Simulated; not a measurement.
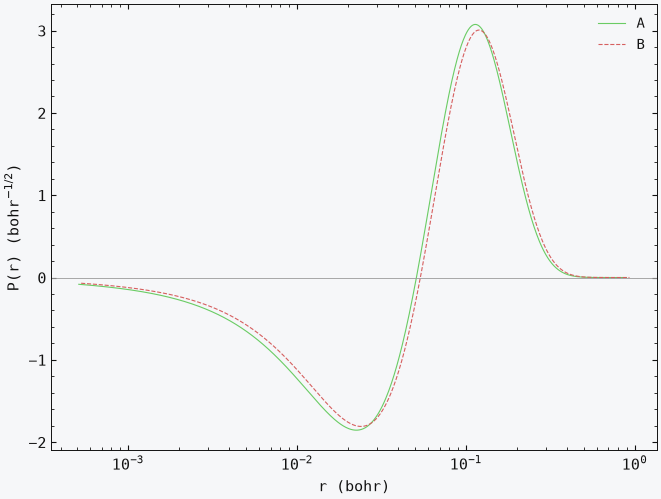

Two nuclei with the same 35 electrons, [Ar] 3d10 4s2 4p5 (4p1/2: 2, 4p3/2: 3), were computed: Am⁶⁰⁺; Cf⁶³⁺. All numbers are computed, not measured: Dirac Kohn-Sham, LDA (Slater exchange, Perdew-Wang correlation), spin-unpolarised, spherical densities, finite nucleus (the in-house radial solver).

The plot shows P(r) = r R(r) of the 3p1/2 orbital in both runs (large components where relativistic).

### Which curve belongs to which run?

A is Cf⁶³⁺ (⟨r⟩ = 0.123 bohr, eigenvalue −9962 eV); B is Am⁶⁰⁺ (⟨r⟩ = 0.129 bohr, eigenvalue −9063 eV). The larger nuclear charge pulls the orbital in.

Cost: two timed runs behind this took 0.11 s of wall time each, on one thread (processor not recorded).
